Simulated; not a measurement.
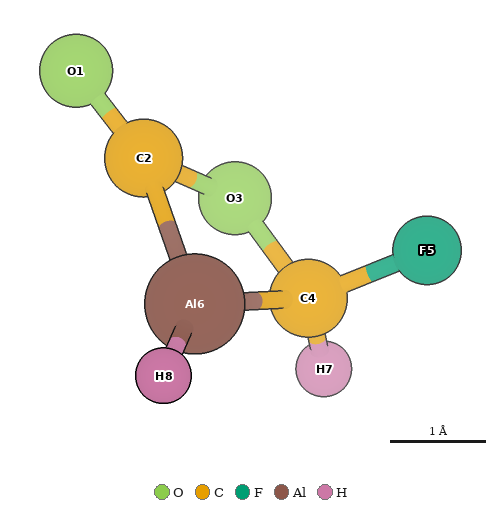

Fig. 1: The structure (ball-and-stick view, seen at a tilt; atoms are numbered from 1 in the order of the input). Sticks mark near contacts. Bond lengths as drawn: Al–C 2.00 to 2.02 Å, Al–H 1.58 Å, C–F 1.39 Å, C–H 1.09 Å and C–O 1.18 to 1.42 Å.

**C2H2AlFO2: one change and its effect**

System: C2H2AlFO2, SMILES O=[C]1O[CH](F)[AlH]1.
Method of the first run: RKS PBE0-D4/def2-TZVPP.

The geometry comes from this level: PBE0-D4/def2-TZVP. Text and figures count atoms from 1; the logs count them from 0 in places.

### Input, the first run
```yaml
crystal:
  periodic: [false, false, false]
  atoms:
    - {symbol: O, position_ang: [-2.546739, 0.006469, 0.079348]}
    - {symbol: C, position_ang: [-1.367321, -0.069861, 0.100131]}
    - {symbol: O, position_ang: [-0.581000, 0.463041, -0.949724]}
    - {symbol: C, position_ang: [0.789835, 0.319763, -0.637324]}
    - {symbol: F, position_ang: [1.287841, 1.563280, -0.263554]}
    - {symbol: Al, position_ang: [0.313535, -0.756895, 0.974948]}
    - {symbol: H, position_ang: [1.320063, 0.024913, -1.541775]}
    - {symbol: H, position_ang: [0.875985, -1.607810, 2.182147]}
basis:
  gaussian: {orbitals: def2-TZVPP}
hamiltonian: {xc: pbe0, dispersion: d4}
output: {orbitals: {seedname: orbitals}}
```

Hardware: 4 threads of Oxide Virtual Turin-like, 27 GiB of memory available, shared host.

### Output (the first run)
```
Functional definition: PBE0
  parameter a = 0.25
  parameter kappa = 0.804
  parameter beta = 0.06672455060314922
  exchange = (1 - a)*pbe_x(kappa = kappa, mu = beta*pi^2/3) + a*exact_x
  correlation = pbe_c(beta = beta)
1236 factors; their error is unknown
mean field evaluation 1: about -15498.7300 eV, gradient 5.6e1 eV
mean field evaluation 2: about -15485.9722 eV, gradient 9.7e1 eV
mean field evaluation 4: about -15504.3029 eV, gradient 7.8e0 eV
mean field evaluation 8: about -15504.4173 eV, gradient 2.0e-1 eV
mean field evaluation 16: about -15504.4472 eV, gradient 2.0e-4 eV
mean field -15504.44722765 eV, -569.7779263243 hartree, gradient 5.9e-5 eV, S^2 0.000000; 0 other end points of the search recorded, 0 dependent functions left out
reference -15504.44725766 eV, -569.7779274273 hartree; 26, 26 occupied and 199, 199 virtual orbitals, 1236 factors
Total energy: -15504.58727148 eV, -569.7830728403 hartree
```

The input of the second run differs as follows (lines with − go, lines with + come):
```diff
-  gaussian: {orbitals: def2-TZVPP}
+  gaussian: {orbitals: def2-SVP}
```

How does the second run compare with the first run?

The total energy of the second run is 297.3 kcal/mol higher, which measures the change of settings and not a stability. The HOMO goes from −7.51 to −7.37 eV. The LUMO goes from −2.65 to −2.59 eV. The basis functions go from 225 to 98.

### Output (the second run)
```
Functional definition: PBE0
  parameter a = 0.25
  parameter kappa = 0.804
  parameter beta = 0.06672455060314922
  exchange = (1 - a)*pbe_x(kappa = kappa, mu = beta*pi^2/3) + a*exact_x
  correlation = pbe_c(beta = beta)
1092 factors; their error is unknown
mean field evaluation 1: about -15486.9633 eV, gradient 4.7e1 eV
mean field evaluation 2: about -15478.6877 eV, gradient 8.1e1 eV
mean field evaluation 4: about -15491.3548 eV, gradient 6.6e0 eV
mean field evaluation 8: about -15491.4396 eV, gradient 1.4e-1 eV
mean field evaluation 16: about -15491.5545 eV, gradient 1.6e-4 eV
mean field -15491.55447409 eV, -569.3041263701 hartree, gradient 4.3e-5 eV, S^2 0.000000; 0 other end points of the search recorded, 0 dependent functions left out
reference -15491.55449978 eV, -569.3041273140 hartree; 26, 26 occupied and 72, 72 virtual orbitals, 1092 factors
Total energy: -15491.69451360 eV, -569.3092727270 hartree
```

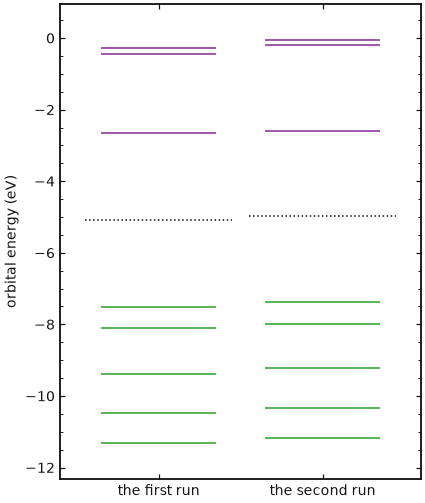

Fig. 2: The five highest filled and three lowest empty orbital energies of the two runs; the dotted lines part filled from empty levels. The HOMO–LUMO gap is 4.85 eV in the first run and 4.78 eV in the second run.

### The two runs side by side

```csv
quantity,the first run,the second run
outcome,converged,converged
total energy (hartree),−569.783073,−569.309273
HOMO (eV),−7.51,−7.37
LUMO (eV),−2.65,−2.59
basis functions,225,98
wall time (shared host),3.1 s,1.1 s
```
